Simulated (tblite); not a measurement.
**Si3H7Cl: geometry relaxation**

System: Si3H7Cl, SMILES [SiH3][SiH]([SiH3])Cl.
Method: GFN2-xTB geometry optimisation, gas phase (tblite 0.8.0).

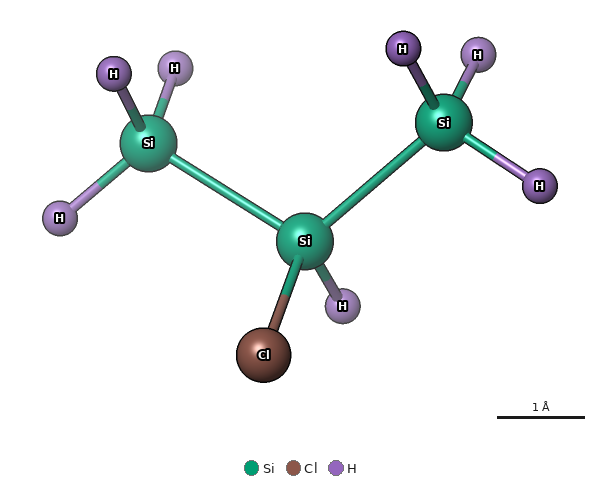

Figure 1. The input geometry (ball-and-stick view, seen at a tilt). Bond lengths as drawn: Cl–Si 2.12 Å, H–Si 1.39 to 1.44 Å and Si–Si 2.21 to 2.22 Å.

## Input file
```
{"job": {"kind": "relax", "xc": "GFN2-xTB", "basis": "xTB"}, "charge": 0, "multiplicity": 1}
Si     0.016007    -0.504818     0.764855
Si     2.179916    -0.321198     1.165866
Si    -0.394750    -0.267769    -1.401001
Cl    -1.055320     0.975677     1.844421
H     -0.418354    -1.777173     1.176541
H      2.871556    -1.387580     0.547520
H      2.663799     0.913977     0.642165
H      2.420043    -0.361437     2.562581
H     -1.763085    -0.356233    -1.651732
H      0.107666     1.016769    -1.817971
H      0.302107    -1.290132    -2.134228
```

The first line tells a small driver script what to run in tblite; the rest is the geometry in Å.

Launched with:
```bash
OMP_NUM_THREADS=1 python <driver script> task.json out
```

## The program's output
```
step      E/eV     max force
  0    -362.20377    2.034
  1    -362.37731    1.226
  2    -362.51065    0.466
  3    -362.53185    0.550
  4    -362.57246    0.426
  5    -362.59372    0.376
  6    -362.62083    0.390
  7    -362.64692    0.516
  8    -362.66621    0.495
  9    -362.67963    0.327
 10    -362.68886    0.168
 11    -362.69173    0.113
 12    -362.69315    0.108
 13    -362.69430    0.093
 14    -362.69579    0.126
 15    -362.69766    0.140
 16    -362.69911    0.106
 17    -362.69971    0.048
 18    -362.69995    0.042
 19    -362.70022    0.058
 20    -362.70072    0.094
 21    -362.70153    0.128
 22    -362.70244    0.116
 23    -362.70305    0.064
 24    -362.70333    0.043
 25    -362.70355    0.045
 26    -362.70393    0.063
 27    -362.70453    0.096
 28    -362.70543    0.127
 29    -362.70658    0.145
 30    -362.70780    0.138
 31    -362.70881    0.102
 32    -362.70942    0.071
 33    -362.70975    0.050
 34    -362.71007    0.057
 35    -362.71054    0.080
 36    -362.71115    0.086
 37    -362.71162    0.058
 38    -362.71180    0.022
 39    -362.71184    0.018
 40    -362.71187    0.016
 41    -362.71192    0.022
 42    -362.71199    0.028
 43    -362.71204    0.019
 44    -362.71206    0.008
```

## Trajectory as extended XYZ (Å, eV, eV/Å), 20 of the 45 frames kept, from step=0 to step=44
```
11
Properties=species:S:1:pos:R:3:forces:R:3 step=0 energy=-362.20377
Si    0.0160   -0.5048    0.7649   -1.2150   1.2990   0.9880
Si    2.1799   -0.3212    1.1659    0.6290   0.4150   0.4050
Si   -0.3948   -0.2678   -1.4010    0.6710   0.3180  -0.6810
Cl   -1.0553    0.9757    1.8444    0.3740  -0.6850  -0.3630
H    -0.4184   -1.7772    1.1765   -0.6520  -1.1930   0.6370
H     2.8716   -1.3876    0.5475    0.6280  -0.8000  -0.4710
H     2.6638    0.9140    0.6422    0.4320   0.6640  -0.2660
H     2.4200   -0.3614    2.5626    0.4070  -0.0100   0.9850
H    -1.7631   -0.3562   -1.6517   -1.6020  -0.0710  -0.5490
H     0.1077    1.0168   -1.8180    0.1110   0.3980  -0.3330
H     0.3021   -1.2901   -2.1342    0.2160  -0.3340  -0.3520
11
Properties=species:S:1:pos:R:3:forces:R:3 step=2 energy=-362.51065
Si   -0.0331   -0.4631    0.8081    0.0760  -0.4500  -0.0590
Si    2.2049   -0.3100    1.1815    0.1000  -0.0490   0.1200
Si   -0.3865   -0.2581   -1.4285   -0.3730  -0.0180  -0.0420
Cl   -1.0421    0.9478    1.8315   -0.2270   0.0820   0.2280
H    -0.4448   -1.8176    1.2023   -0.2420   0.0550   0.2330
H     2.8961   -1.4168    0.5302    0.1110   0.0020   0.0030
H     2.6851    0.9443    0.6305    0.2570   0.1610  -0.0230
H     2.4406   -0.3615    2.6068    0.3390   0.0270   0.3190
H    -1.8174   -0.3579   -1.6754   -0.1230   0.0400  -0.3170
H     0.1141    1.0391   -1.8363    0.0350   0.2160  -0.2990
H     0.3127   -1.3060   -2.1515    0.0460  -0.0640  -0.1630
11
Properties=species:S:1:pos:R:3:forces:R:3 step=5 energy=-362.59372
Si   -0.0390   -0.4977    0.8141    0.2030  -0.0300  -0.1650
Si    2.2308   -0.3063    1.2068    0.0440   0.0680   0.1130
Si   -0.4204   -0.2519   -1.4497    0.0400   0.0640  -0.0580
Cl   -1.0643    0.9423    1.8541   -0.0090  -0.1820   0.0130
H    -0.4901   -1.8294    1.2462   -0.1720   0.0890   0.1680
H     2.9192   -1.4237    0.5272   -0.0320   0.2400   0.1800
H     2.7243    0.9665    0.6285    0.0300  -0.3020   0.2060
H     2.4944   -0.3573    2.6560    0.2150   0.0460  -0.2220
H    -1.8563   -0.3528   -1.7293    0.1000   0.0570  -0.2400
H     0.1147    1.0626   -1.8797   -0.2030  -0.3100  -0.0630
H     0.3162   -1.3122   -2.1751   -0.2150   0.2600   0.0680
11
Properties=species:S:1:pos:R:3:forces:R:3 step=7 energy=-362.64692
Si   -0.0214   -0.5360    0.8005   -0.0840   0.3110   0.0780
Si    2.2531   -0.2994    1.2370   -0.1140   0.0130   0.0280
Si   -0.4493   -0.2430   -1.4685    0.1180  -0.0070   0.0750
Cl   -1.0853    0.9226    1.8758    0.2280  -0.4050  -0.2230
H    -0.5423   -1.8251    1.2969   -0.0340   0.1340   0.0370
H     2.9345   -1.4049    0.5431    0.0260   0.1140   0.1370
H     2.7600    0.9564    0.6469   -0.0030  -0.1900   0.1810
H     2.5599   -0.3492    2.6752    0.1340   0.0410  -0.1880
H    -1.8744   -0.3427   -1.7965    0.0920   0.0520  -0.1450
H     0.0961    1.0544   -1.9225   -0.1870  -0.2160  -0.0030
H     0.2988   -1.2931   -2.1887   -0.1750   0.1540   0.0230
11
Properties=species:S:1:pos:R:3:forces:R:3 step=9 energy=-362.67963
Si   -0.0123   -0.5427    0.7938   -0.1870   0.1780   0.1520
Si    2.2553   -0.2962    1.2548   -0.1960  -0.0920  -0.0350
Si   -0.4605   -0.2396   -1.4711   -0.0640  -0.0860   0.1830
Cl   -1.0841    0.8879    1.8754    0.1650  -0.2340  -0.1580
H    -0.5717   -1.8093    1.3256    0.0780   0.1610  -0.0730
H     2.9431   -1.3845    0.5626    0.0920  -0.0760   0.0330
H     2.7787    0.9365    0.6702    0.0400   0.0900   0.0550
H     2.6049   -0.3418    2.6708    0.0960   0.0250   0.0460
H    -1.8737   -0.3332   -1.8427    0.0350   0.0350  -0.0630
H     0.0728    1.0348   -1.9461   -0.0540   0.0940  -0.0400
H     0.2770   -1.2716   -2.1942   -0.0060  -0.0960  -0.0990
11
Properties=species:S:1:pos:R:3:forces:R:3 step=12 energy=-362.69315
Si   -0.0204   -0.5322    0.7997    0.0250  -0.0130  -0.0390
Si    2.2443   -0.3012    1.2569    0.0320  -0.0240  -0.0060
Si   -0.4648   -0.2442   -1.4613    0.0060  -0.0210  -0.0400
Cl   -1.0744    0.8654    1.8665   -0.0510   0.0750   0.0600
H    -0.5732   -1.7945    1.3273    0.0420   0.0250  -0.0420
H     2.9517   -1.3846    0.5715    0.0310  -0.0500   0.0390
H     2.7848    0.9356    0.6826   -0.0230   0.0180   0.0650
H     2.6233   -0.3379    2.6703    0.0280   0.0120  -0.0100
H    -1.8710   -0.3280   -1.8593    0.0040   0.0170  -0.0210
H     0.0605    1.0338   -1.9534   -0.0650   0.0160   0.0220
H     0.2690   -1.2722   -2.2018   -0.0290  -0.0540  -0.0270
11
Properties=species:S:1:pos:R:3:forces:R:3 step=14 energy=-362.69579
Si   -0.0206   -0.5322    0.7979    0.0380   0.1010  -0.0290
Si    2.2448   -0.3053    1.2575    0.0930   0.0250   0.0300
Si   -0.4677   -0.2477   -1.4626    0.0580   0.0180  -0.1110
Cl   -1.0777    0.8669    1.8708   -0.0110   0.0290   0.0170
H    -0.5709   -1.7884    1.3249    0.0010  -0.0650  -0.0050
H     2.9581   -1.3903    0.5773    0.0090  -0.0190   0.0430
H     2.7859    0.9391    0.6917   -0.0440  -0.0390   0.0650
H     2.6330   -0.3356    2.6721   -0.0040   0.0000  -0.0560
H    -1.8715   -0.3248   -1.8677   -0.0140   0.0020  -0.0130
H     0.0514    1.0373   -1.9551   -0.0690  -0.0530   0.0440
H     0.2648   -1.2788   -2.2079   -0.0560   0.0020   0.0130
11
Properties=species:S:1:pos:R:3:forces:R:3 step=16 energy=-362.69911
Si   -0.0182   -0.5245    0.7934    0.0250   0.1030   0.0040
Si    2.2501   -0.3107    1.2601    0.0540   0.0260   0.0330
Si   -0.4691   -0.2525   -1.4702    0.0090   0.0230  -0.0570
Cl   -1.0821    0.8697    1.8773    0.0380  -0.0190  -0.0370
H    -0.5663   -1.7820    1.3199   -0.0040  -0.0670  -0.0030
H     2.9682   -1.3998    0.5897   -0.0070   0.0090   0.0300
H     2.7843    0.9414    0.7104   -0.0160  -0.0230   0.0120
H     2.6473   -0.3321    2.6703   -0.0170  -0.0220  -0.0070
H    -1.8716   -0.3198   -1.8809   -0.0320  -0.0230   0.0010
H     0.0327    1.0391   -1.9546   -0.0120  -0.0250   0.0110
H     0.2542   -1.2888   -2.2164   -0.0380   0.0170   0.0140
11
Properties=species:S:1:pos:R:3:forces:R:3 step=19 energy=-362.70022
Si   -0.0160   -0.5163    0.7928    0.0180  -0.0430  -0.0170
Si    2.2540   -0.3107    1.2620   -0.0160   0.0010   0.0130
Si   -0.4696   -0.2525   -1.4746   -0.0360   0.0030   0.0250
Cl   -1.0797    0.8709    1.8756    0.0130   0.0140  -0.0100
H    -0.5624   -1.7842    1.3153    0.0330   0.0310  -0.0360
H     2.9696   -1.4021    0.5946    0.0010   0.0060   0.0180
H     2.7822    0.9417    0.7145    0.0160   0.0120  -0.0070
H     2.6472   -0.3338    2.6707   -0.0020  -0.0200   0.0380
H    -1.8740   -0.3213   -1.8813   -0.0180  -0.0200   0.0030
H     0.0287    1.0394   -1.9531    0.0080   0.0140  -0.0210
H     0.2495   -1.2910   -2.2174   -0.0160   0.0020  -0.0060
11
Properties=species:S:1:pos:R:3:forces:R:3 step=21 energy=-362.70153
Si   -0.0090   -0.5100    0.7895    0.0010  -0.1160  -0.0520
Si    2.2586   -0.3092    1.2687   -0.0370   0.0030   0.0130
Si   -0.4770   -0.2506   -1.4779   -0.0140   0.0030   0.0410
Cl   -1.0730    0.8730    1.8699   -0.0130   0.0410   0.0190
H    -0.5536   -1.7849    1.3047    0.0430   0.0700  -0.0400
H     2.9715   -1.4027    0.6049    0.0180  -0.0070   0.0010
H     2.7829    0.9433    0.7180    0.0300   0.0110   0.0060
H     2.6470   -0.3403    2.6789   -0.0030  -0.0030   0.0300
H    -1.8828   -0.3277   -1.8825    0.0030  -0.0020   0.0130
H     0.0254    1.0415   -1.9557   -0.0150  -0.0080  -0.0240
H     0.2396   -1.2922   -2.2194   -0.0130   0.0080  -0.0080
11
Properties=species:S:1:pos:R:3:forces:R:3 step=23 energy=-362.70305
Si    0.0017   -0.5066    0.7804   -0.0240  -0.0430  -0.0410
Si    2.2637   -0.3079    1.2801   -0.0140   0.0040   0.0060
Si   -0.4892   -0.2486   -1.4815    0.0180   0.0010   0.0050
Cl   -1.0650    0.8767    1.8642   -0.0010   0.0190   0.0080
H    -0.5401   -1.7803    1.2887    0.0110   0.0090  -0.0050
H     2.9773   -1.4044    0.6224    0.0240  -0.0070  -0.0140
H     2.7868    0.9454    0.7280    0.0370  -0.0030   0.0230
H     2.6515   -0.3484    2.6915   -0.0210   0.0170   0.0110
H    -1.8945   -0.3351   -1.8881    0.0100   0.0170   0.0330
H     0.0153    1.0431   -1.9623   -0.0340  -0.0300  -0.0220
H     0.2220   -1.2938   -2.2245   -0.0050   0.0160  -0.0060
11
Properties=species:S:1:pos:R:3:forces:R:3 step=25 energy=-362.70355
Si    0.0031   -0.5082    0.7759   -0.0110   0.0320   0.0030
Si    2.2639   -0.3079    1.2830    0.0100  -0.0070  -0.0060
Si   -0.4914   -0.2485   -1.4819    0.0060  -0.0060  -0.0180
Cl   -1.0634    0.8780    1.8636    0.0170  -0.0070  -0.0140
H    -0.5368   -1.7782    1.2852   -0.0130  -0.0410   0.0130
H     2.9805   -1.4049    0.6264    0.0120   0.0090  -0.0050
H     2.7901    0.9454    0.7327    0.0300  -0.0090   0.0240
H     2.6525   -0.3488    2.6947   -0.0300   0.0160   0.0050
H    -1.8961   -0.3352   -1.8885   -0.0040   0.0150   0.0350
H     0.0100    1.0417   -1.9655   -0.0220  -0.0070  -0.0260
H     0.2172   -1.2934   -2.2265    0.0050   0.0050  -0.0120
11
Properties=species:S:1:pos:R:3:forces:R:3 step=28 energy=-362.70543
Si    0.0062   -0.5070    0.7615    0.0710   0.0280   0.1020
Si    2.2674   -0.3081    1.2924    0.0210  -0.0200  -0.0260
Si   -0.4985   -0.2482   -1.4876   -0.0290  -0.0160  -0.0150
Cl   -1.0505    0.8843    1.8548    0.0110  -0.0280  -0.0230
H    -0.5238   -1.7830    1.2712   -0.0210  -0.0110   0.0090
H     2.9931   -1.4041    0.6381   -0.0140   0.0370   0.0250
H     2.8104    0.9440    0.7522    0.0070  -0.0250   0.0290
H     2.6402   -0.3490    2.7106   -0.0440   0.0070  -0.0360
H    -1.9069   -0.3353   -1.8735   -0.0450   0.0020   0.0180
H    -0.0107    1.0372   -1.9843    0.0140   0.0660  -0.0410
H     0.2026   -1.2906   -2.2362    0.0300  -0.0420  -0.0410
11
Properties=species:S:1:pos:R:3:forces:R:3 step=30 energy=-362.70780
Si    0.0189   -0.5013    0.7476    0.1040  -0.0620   0.0670
Si    2.2761   -0.3088    1.3063   -0.0010   0.0030  -0.0150
Si   -0.5127   -0.2478   -1.4986   -0.0020   0.0020   0.0120
Cl   -1.0286    0.8929    1.8383   -0.0250  -0.0140   0.0080
H    -0.5028   -1.7914    1.2470   -0.0090   0.0770  -0.0010
H     3.0112   -1.4012    0.6600   -0.0050   0.0110   0.0230
H     2.8405    0.9411    0.7836   -0.0060  -0.0170   0.0240
H     2.6172   -0.3514    2.7338   -0.0430  -0.0030  -0.0600
H    -1.9302   -0.3380   -1.8494   -0.0400  -0.0060   0.0080
H    -0.0404    1.0366   -2.0154    0.0100   0.0500  -0.0250
H     0.1805   -1.2906   -2.2542    0.0180  -0.0410  -0.0410
11
Properties=species:S:1:pos:R:3:forces:R:3 step=32 energy=-362.70942
Si    0.0329   -0.5005    0.7427    0.0310  -0.0370  -0.0310
Si    2.2814   -0.3096    1.3134    0.0040   0.0180  -0.0050
Si   -0.5208   -0.2481   -1.5050    0.0300   0.0130   0.0080
Cl   -1.0172    0.8963    1.8292   -0.0220  -0.0220   0.0120
H    -0.4918   -1.7918    1.2336   -0.0120   0.0680   0.0160
H     3.0226   -1.3987    0.6751    0.0180  -0.0320   0.0020
H     2.8588    0.9377    0.8058   -0.0010   0.0230  -0.0020
H     2.6012   -0.3520    2.7431   -0.0270  -0.0140  -0.0090
H    -1.9456   -0.3388   -1.8347    0.0020  -0.0120   0.0150
H    -0.0597    1.0386   -2.0361   -0.0050  -0.0070   0.0050
H     0.1678   -1.2929   -2.2681   -0.0170   0.0010  -0.0120
11
Properties=species:S:1:pos:R:3:forces:R:3 step=35 energy=-362.71054
Si    0.0433   -0.5031    0.7364   -0.0300   0.0700  -0.0240
Si    2.2851   -0.3091    1.3143    0.0440  -0.0090  -0.0160
Si   -0.5209   -0.2478   -1.5073   -0.0160  -0.0070  -0.0230
Cl   -1.0150    0.8926    1.8264    0.0100  -0.0410  -0.0160
H    -0.4904   -1.7828    1.2319   -0.0260  -0.0170   0.0330
H     3.0308   -1.4011    0.6829    0.0070  -0.0090   0.0080
H     2.8683    0.9389    0.8177    0.0020   0.0320  -0.0180
H     2.5897   -0.3530    2.7452   -0.0150  -0.0180   0.0290
H    -1.9503   -0.3395   -1.8250    0.0330  -0.0140   0.0230
H    -0.0707    1.0387   -2.0460    0.0090   0.0030   0.0070
H     0.1597   -1.2938   -2.2774   -0.0190   0.0120  -0.0040
11
Properties=species:S:1:pos:R:3:forces:R:3 step=37 energy=-362.71162
Si    0.0556   -0.4997    0.7237   -0.0260   0.0490   0.0150
Si    2.2949   -0.3079    1.3171    0.0260  -0.0180  -0.0030
Si   -0.5241   -0.2466   -1.5136   -0.0390  -0.0140  -0.0220
Cl   -1.0075    0.8873    1.8186    0.0080  -0.0120  -0.0120
H    -0.4855   -1.7742    1.2266   -0.0080  -0.0240   0.0150
H     3.0437   -1.4055    0.6962    0.0020   0.0210   0.0140
H     2.8833    0.9439    0.8330    0.0010   0.0020  -0.0110
H     2.5691   -0.3583    2.7552   -0.0030  -0.0120   0.0030
H    -1.9581   -0.3441   -1.8063    0.0260  -0.0090   0.0130
H    -0.0860    1.0392   -2.0607    0.0160   0.0170   0.0010
H     0.1442   -1.2939   -2.2907   -0.0040   0.0010  -0.0130
11
Properties=species:S:1:pos:R:3:forces:R:3 step=39 energy=-362.71184
Si    0.0570   -0.4970    0.7221   -0.0070  -0.0020   0.0050
Si    2.2978   -0.3079    1.3178   -0.0080  -0.0010   0.0010
Si   -0.5260   -0.2466   -1.5156   -0.0010  -0.0010  -0.0020
Cl   -1.0055    0.8867    1.8163   -0.0070   0.0100   0.0040
H    -0.4839   -1.7740    1.2250    0.0040   0.0040   0.0040
H     3.0459   -1.4058    0.6992    0.0120   0.0110   0.0060
H     2.8855    0.9451    0.8346    0.0020  -0.0090  -0.0040
H     2.5646   -0.3605    2.7576    0.0020  -0.0080  -0.0050
H    -1.9594   -0.3462   -1.8019   -0.0010  -0.0070   0.0030
H    -0.0874    1.0401   -2.0628    0.0070   0.0030   0.0030
H     0.1410   -1.2940   -2.2933   -0.0030   0.0010  -0.0140
11
Properties=species:S:1:pos:R:3:forces:R:3 step=42 energy=-362.71199
Si    0.0548   -0.4960    0.7233    0.0060  -0.0070  -0.0120
Si    2.2969   -0.3083    1.3176   -0.0150   0.0090  -0.0020
Si   -0.5263   -0.2469   -1.5167    0.0260   0.0060   0.0080
Cl   -1.0072    0.8882    1.8170   -0.0070   0.0080   0.0020
H    -0.4838   -1.7738    1.2270    0.0010   0.0060   0.0040
H     3.0488   -1.4033    0.7005    0.0120  -0.0050  -0.0030
H     2.8858    0.9437    0.8328   -0.0010  -0.0050   0.0010
H     2.5646   -0.3628    2.7568    0.0010  -0.0030   0.0030
H    -1.9592   -0.3482   -1.8009   -0.0130  -0.0020  -0.0030
H    -0.0850    1.0410   -2.0616   -0.0040  -0.0150   0.0080
H     0.1403   -1.2936   -2.2967   -0.0060   0.0070  -0.0050
11
Properties=species:S:1:pos:R:3:forces:R:3 step=44 energy=-362.71206
Si    0.0550   -0.4955    0.7220    0.0050   0.0010  -0.0020
Si    2.2965   -0.3083    1.3176    0.0000   0.0000   0.0000
Si   -0.5258   -0.2470   -1.5176    0.0040  -0.0010   0.0050
Cl   -1.0079    0.8887    1.8167    0.0000   0.0030  -0.0050
H    -0.4833   -1.7719    1.2281   -0.0010  -0.0010   0.0030
H     3.0529   -1.4021    0.7029    0.0020  -0.0030  -0.0040
H     2.8878    0.9427    0.8341   -0.0030   0.0010   0.0010
H     2.5626   -0.3647    2.7571   -0.0010   0.0010   0.0030
H    -1.9600   -0.3497   -1.7985   -0.0020   0.0020  -0.0020
H    -0.0859    1.0407   -2.0624   -0.0020  -0.0060   0.0050
H     0.1377   -1.2929   -2.3011   -0.0010   0.0050  -0.0020
```

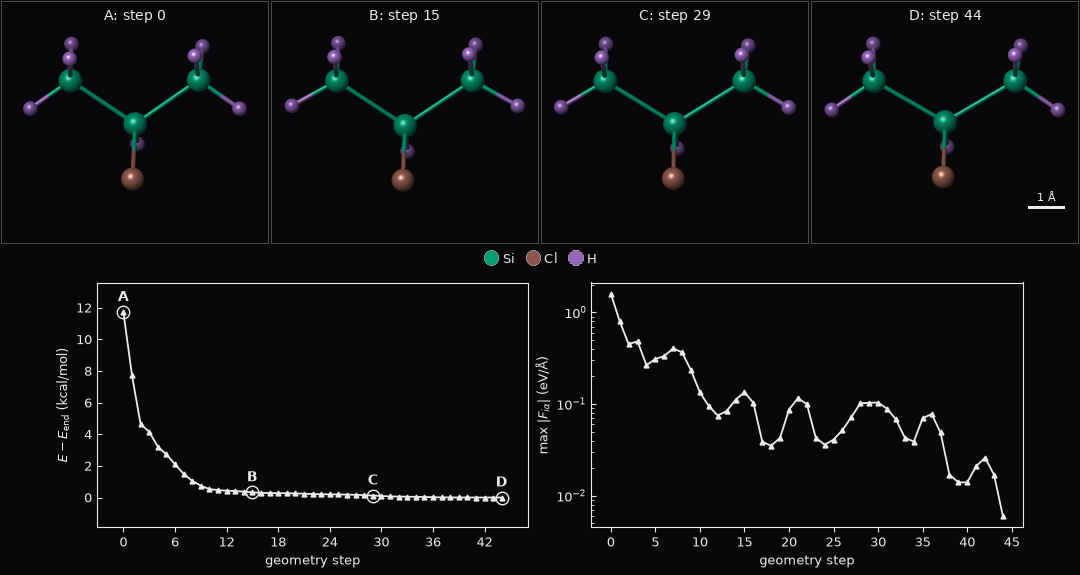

Figure 2. Frames of the relaxation (ball-and-stick view, seen at a tilt) above the curves, on which the letters mark them (steps are counted from 0).

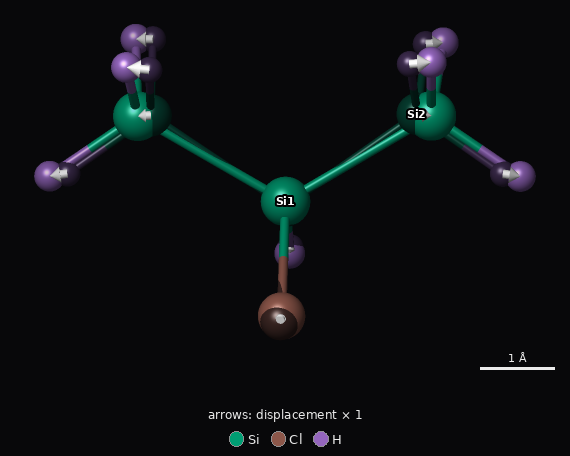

Figure 3. Start (faint) and end (solid) with the displacements as white arrows, at true length (ball-and-stick view, seen at a tilt). The two geometries are laid on each other by the best rigid fit. H10 moves most after the best rigid fit: 0.31 Å. By element the largest moves are H 0.31 Å, Si 0.19 Å, Cl 0.10 Å. Distances before and after: Si1–Si2 2.208 → 2.327 Å, Si1–Si3 2.217 → 2.327 Å, Si3–H9 1.394 → 1.465 Å, Si1–H5 1.406 → 1.475 Å. Among the angles that change: Si2–Si1–Si3 110.5° → 118.6°, Cl4–Si1–H5 109.1° → 102.2°, Si1–Si2–H8 110.0° → 115.0°. After 44 geometry steps the energy has fallen by 11.7 kcal/mol. Largest force component: 1.6 eV/Å at the start, 0.006 eV/Å at the end. (Atoms are counted from 1 in the order of the input.)

## Summary

```tsv
quantity	value
outcome	converged
total energy	−362.7121 eV
hardware	1 CPU thread, shared host
wall time	1.1 s
peak memory	0.18 GiB
```

Hardware: one thread of Arm Neoverse V1. The machine was shared with other jobs.
